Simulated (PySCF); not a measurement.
## Electronic structure of CH15BOSi5 in real space

Input file:

```
{"job": {"kind": "nmr", "xc": "PBE0", "basis": "pcSseg-1"}, "charge": 0, "multiplicity": 1}
Si     2.658704    -0.547930    -0.816597
B      1.617392    -0.825519     0.816594
C      1.287653     0.320599     1.795361
Si    -0.461267     0.973609     1.288613
O     -0.387196     1.472403    -0.259224
Si    -0.352065     2.256793    -1.674953
Si    -2.086240    -0.666633     1.267062
Si    -2.110853    -1.979753    -0.648449
H      3.209594     0.808855    -0.998518
H      3.847269    -1.417268    -0.921498
H      1.897141    -0.814090    -2.052777
H      1.163446    -1.886523     1.065552
H      1.970235     1.170658     1.770126
H      1.174870     0.011421     2.835441
H     -0.647037     2.206600     2.076772
H     -1.373400     1.604715    -2.494585
H      0.996237     2.114730    -2.209573
H     -0.702299     3.651963    -1.406185
H     -3.413251    -0.050286     1.470146
H     -1.946726    -1.506334     2.473321
H     -3.227951    -2.931947    -0.702332
H     -2.226236    -1.157403    -1.857858
H     -0.892774    -2.781675    -0.806359
```

Launched as:

```sh
OMP_NUM_THREADS=1 python probes_run.py task.json out
```

Geometry: GFN2-xTB.

All numbers below come from PBE0/pcSseg-1, SCF density, gas phase, non-relativistic (PySCF).

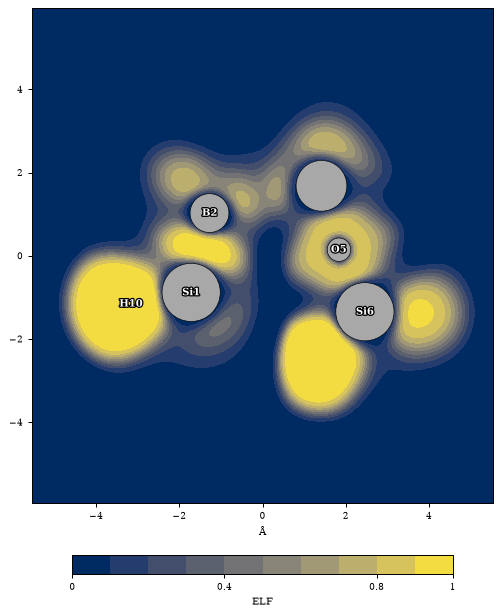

Figure 1. ELF on the plane of atoms B2, Si1 and H10. Grey discs cover the atomic cores.

### Read the bonding off the picture.

- The plane passes through Si, B, O and H nuclei.
- Si–O (1.62 Å): the ELF peaks at about 0.85 between the atoms; a short, strongly polar bond.
- Si–B (1.96 Å): the ELF peaks at about 1 between the atoms, as expected for a covalent bond.

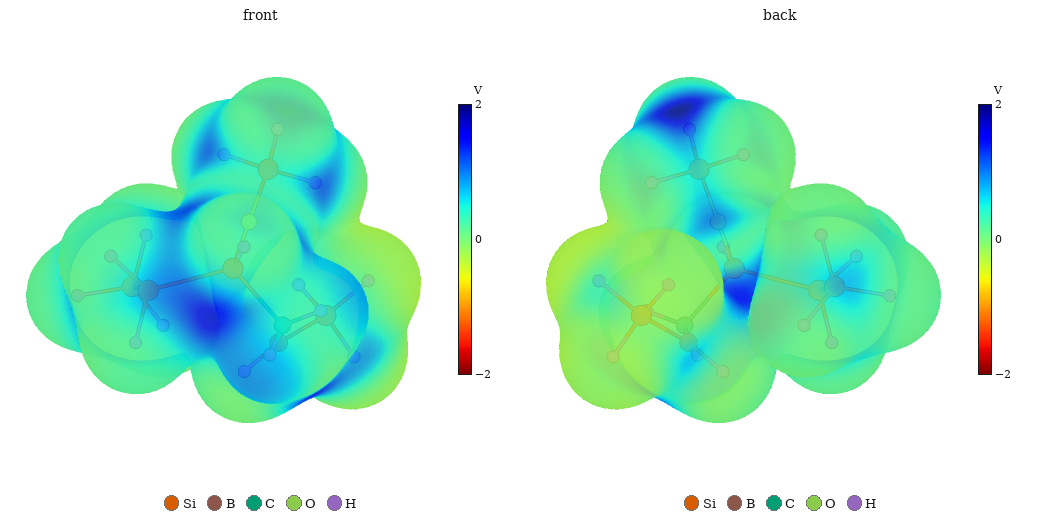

Figure 2. The electrostatic potential painted on the density surface at 0.002 e/bohr³, seen from the front and from behind; red is negative and blue positive.

### Where is the surface potential most negative and most positive?

The most negative region (about −0.3 V) lies over H9 and H10, the most positive (about +1.6 V) over Si4 and Si6.

### What dipole moment does the calculation give?

Its dipole moment is 1.48 D.

Run time: the PBE0/pcSseg-1 NMR shielding run behind this (23 atoms in its input) took 91 s on one thread of Arm Neoverse V1, with a peak memory of 1.2 GiB. The host was shared with other jobs.
